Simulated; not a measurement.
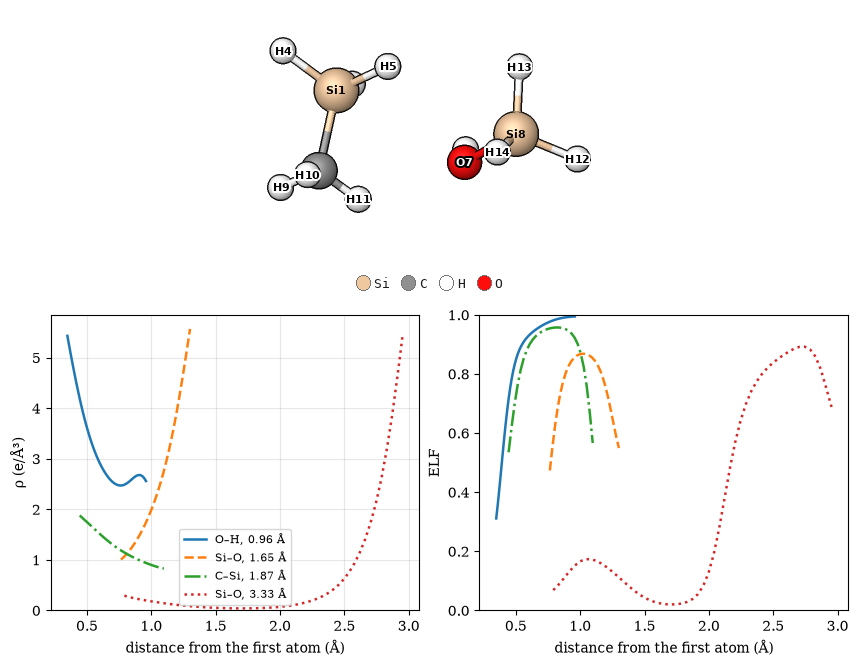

Figure. CH6Si···H4OSi. Total electron density and electron localisation function along straight lines between neighbouring atoms. The curves leave out the atomic cores. The structure is drawn too.

The reactant side of a reaction path; geometry: PBE0-D4/def2-TZVP.

The calculation used RKS PBE0-D4/def2-TZVPP.

| atom | x (Å) | y (Å) | z (Å) |
| --- | --- | --- | --- |
| Si | -1.7264 | -0.2642 | 0.2651 |
| C | -0.7504 | -1.4675 | 1.3077 |
| H | -1.7323 | -0.6676 | -1.1685 |
| H | -3.1448 | -0.2074 | 0.7183 |
| H | -1.1699 | 1.1130 | 0.3599 |
| H | 1.0375 | -0.3558 | -1.9584 |
| O | 1.3160 | -0.1165 | -1.0735 |
| Si | 1.8350 | 1.4312 | -0.8234 |
| H | -1.1800 | -2.4699 | 1.2476 |
| H | -0.7522 | -1.1608 | 2.3560 |
| H | 0.2822 | -1.5091 | 0.9573 |
| H | 3.1547 | 1.6688 | -1.4695 |
| H | 0.8685 | 2.4250 | -1.3623 |
| H | 1.9623 | 1.5811 | 0.6440 |

What kind of bonding do the profiles show?

O–H (0.96 Å): the density is about 3.8 e/Å³ at the midpoint; the ELF climbs to about 1 towards the hydrogen, as it does in any bond to H; an ordinary covalent bond to hydrogen.
Si–O (1.65 Å): ρ at the midpoint is about 1.2 e/Å³; the ELF peaks at about 0.85 between the atoms: a shared but strongly polarised pair.
C–Si (1.87 Å): ρ is about 0.97 e/Å³ halfway; the ELF peaks at about 0.95 between the atoms; a shared electron pair.
Si1···O7 (3.33 Å): the density falls to about 0.04 e/Å³ on the way; the ELF dips to about 0 between them (a non-bonded, intermolecular contact).

Time and hardware: the PBE0-D4/def2-TZVPP run behind this (14 atoms in its input) took 2.1 s of wall time on 8 threads of Arm Neoverse V1. The command was `dft run in.yaml --threads 8 --pin off --events-out ev --progress --plain --max-ram 19148MiB`. The host was shared, so the time is rough. The program was a development build.
